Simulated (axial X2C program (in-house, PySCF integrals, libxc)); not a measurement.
Relativistic diatomic calculation for PbGe

System: PbGe, single determinant with Ω = 2 (not the lowest found). The distance is the PBE0 minimum at charge 0.
Method: expectation values, HF and Kohn-Sham, two-component X2C with atomic mean-field Coulomb and Gaunt terms, Pb dyall-cv3z, Ge dyall-cv3z (cores contracted) (axial X2C program (in-house, PySCF integrals, libxc)).

The input:
```
{"zs": [82, 32], "q": 0, "bas": ["dyall-cv3z", "dyall-cv3z"], "r0": 2.65, "levels": ["PBE0", "HF", "TPSSh", "PBE", "PBE50"], "nst": 3}
```

The line is the task of a batch: nuclear charges, charge, bases, the levels to run, a first guess of the distance and further settings. This report covers the levels named above. The log is that of the reference distance.

The run was one of a batch that the task file lists, launched with:
```bash
python <driver script> task.json out
```

Output:
```
two-component X2C + atomic mean field  PBE0
basis functions 270  fitting functions 1474  grid points 5805
iter        total energy     max residual
   1     -22989.411323221     1.37e+01
   2     -22989.974858122     3.10e-01
   3     -22989.978992527     3.71e-02
   4     -22989.979919816     1.13e-01
   5     -22989.980670407     8.49e-03
   6     -22989.980929734     4.39e-02
   7     -22989.981074410     7.56e-03
   8     -22989.981078710     3.09e-04
   9     -22989.981079596     1.36e-03
  10     -22989.981080046     2.77e-04
  11     -22989.981080326     5.35e-04
  12     -22989.981080385     3.13e-05
  13     -22989.981080394     7.69e-05
  14     -22989.981080398     1.17e-05
  15     -22989.981080402     2.79e-05
  16     -22989.981080405     1.49e-05
  17     -22989.981080405     5.14e-06
converged
one-electron -32538.75377939  Coulomb 9514.01304210  exact exchange -116.87246933  xc functional -358.04571939  nuclear repulsion 530.59266391  atomic mean-field constant -20.91481830
```

Expectation values by level of theory:

```csv
quantity,PBE0,HF,TPSSh,PBE,PBE50
effective field for an electron dipole moment (GV/cm),−13.4,24.5,−22.2,−21.1,−0.360
field gradient at the first nucleus (a.u.),−2.71,−3.34,−1.47,−1.77,−3.68
field gradient at the second nucleus (a.u.),−0.814,−0.934,−0.496,−0.529,−1.12
"A∥/gI, first nucleus (MHz)",360,1050,411,378,503
"A∥/gI, second nucleus (MHz)",257,188,251,265,249
```

Each column comes from one determinant with 2 or more unpaired spinors, which can mix states, in a basis with contracted cores. The levels disagree widely: the effective field runs from −22.2 to 24.5 GV/cm, A∥/gI at the first nucleus runs from 360 to 1050 MHz, the field gradient at the first nucleus runs from −3.68 to −1.47 a.u. and the field gradient at the second nucleus runs from −1.12 to −0.496 a.u. They may not all have settled in the same state, and these values aren't reliable properties of the molecule.

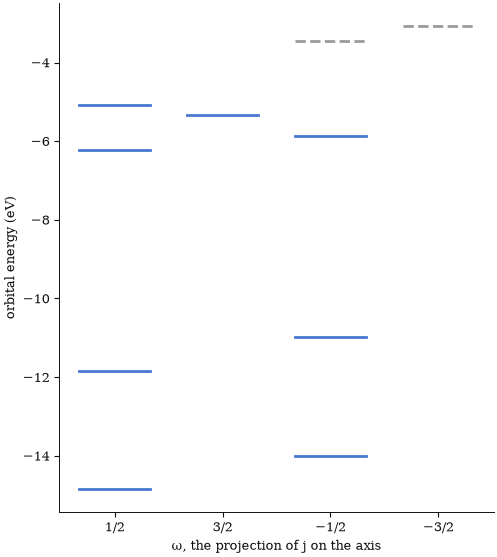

Orbital energies (PBE0) near the frontier at 2.62 Å, filled (solid) and empty (dashed). The highest filled spinor (1/2; 54 % Pb p, 42 % Ge p) lies at −5.08 eV, the lowest empty one (−1/2; 60 % Ge p, 32 % Pb p) at −3.46 eV.

Key numbers:

```
   quantity                                                                 value
    outcome                       converged; the levels of theory disagree widely
   hardware  1 thread of Arm Neoverse N1, 54 GiB of memory available, shared host
  wall time                                                                  29 s
peak memory                                                              0.64 GiB
```
